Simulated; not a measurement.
## Electronic structure of CH$_{3}$F$_{2}$Ga (SMILES F[CH](F)[GaH2]) in real space

Input

```
crystal:
  periodic: [false, false, false]
  atoms:
    - {symbol: F, position_ang: [-0.149913, -1.605825, 0.831774]}
    - {symbol: C, position_ang: [0.533647, -0.449318, 0.537057]}
    - {symbol: F, position_ang: [1.662769, -0.812126, -0.145601]}
    - {symbol: Ga, position_ang: [-0.669892, 0.695690, -0.621182]}
    - {symbol: H, position_ang: [0.862923, -0.027940, 1.493183]}
    - {symbol: H, position_ang: [-1.331685, 1.974316, -0.002960]}
    - {symbol: H, position_ang: [-0.907858, 0.225213, -2.092271]}
basis:
  gaussian: {orbitals: def2-TZVPP}
hamiltonian: {xc: pbe0, dispersion: d4}
output: {orbitals: {seedname: orbitals}}
```

Command:

```sh
dft run in.yaml --threads 2 --pin off --events-out ev --progress --plain --max-ram 4352MiB
```

Geometry: PBE0-D4/def2-TZVP.

Computed with RKS PBE0-D4/def2-TZVPP.

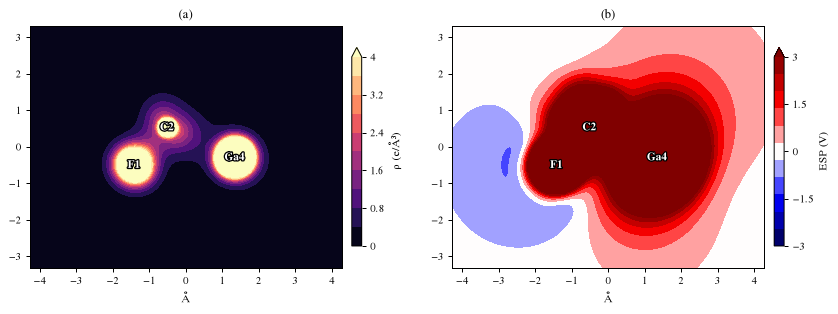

Figure 1. (a) total electron density; (b) molecular electrostatic potential on the plane of atoms F1, C2 and Ga4.

Q: Read the bonding off the picture.

A:
- The section cuts through F, C and Ga sites.
- C–F (1.38 Å): the density is about 2.1 e/Å³ at the midpoint, with its minimum of 1.7 e/Å³ about 0.5 Å from C.
- C–Ga (2.03 Å): the density is about 0.77 e/Å³ at the midpoint.
- In this plane, outside the dense part of the molecule, the potential is most negative (−0.9 V) near F1.

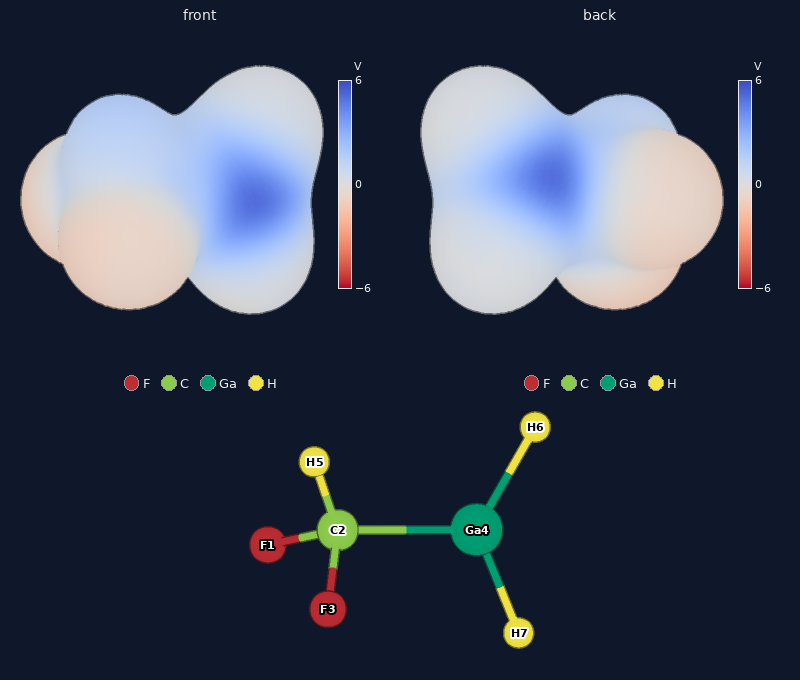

Figure 2. The electrostatic potential painted on the density surface at 0.004 e/bohr³, seen from the front and from behind; the colour scale runs from red (negative) to blue (positive). The bare structure is drawn below in the same view.

Q: Where is the surface potential most negative and most positive?

A: The most negative region (about −1.0 V, or −23 kcal/mol for a unit charge) lies over F1 and F3, the most positive (about +4.9 V, or +113 kcal/mol for a unit charge) over Ga4.

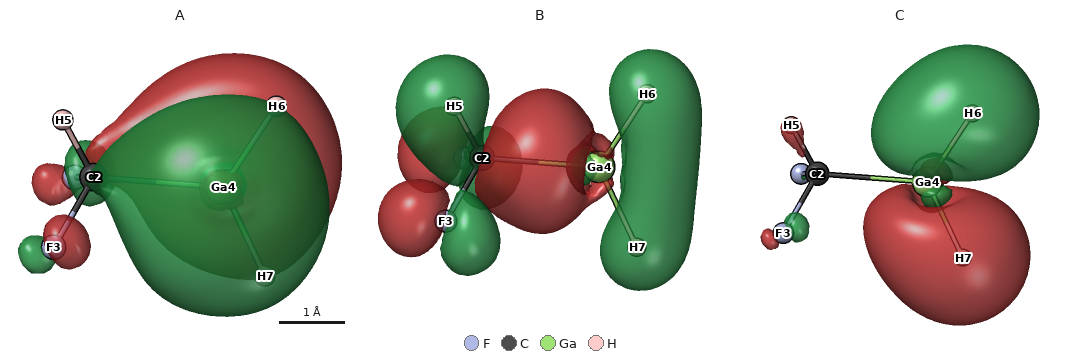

Figure 3. Three frontier orbitals at ±0.08 Å⁻³ᐟ² (green and red are the two phases), in no order.

Q: Which picture is the HOMO−1, the HOMO and the LUMO?

A: C is the HOMO−1 (−8.99 eV). By Hirshfeld shares it lies mainly on Ga4 (about 40 %), H7 (about 30 %) and H6 (about 30 %). B is the HOMO (−7.87 eV). Its weight (Hirshfeld) is mainly on C2 (about 30 %), Ga4 (about 20 %), F3 (about 15 %), F1 (about 15 %) and H5 (about 5 %). A is the LUMO (−2.06 eV). By Hirshfeld shares it lies mainly on Ga4 (about 80 %) and C2 (about 5 %).

Q: What is the HOMO–LUMO gap?

A: 5.81 eV between the orbital energies.

Cost: the PBE0-D4/def2-TZVPP single point behind this (7 atoms in its input) took 2.5 s (wall time) on 2 threads of Arm Neoverse V2. The host was shared with other jobs. The program was a development build.
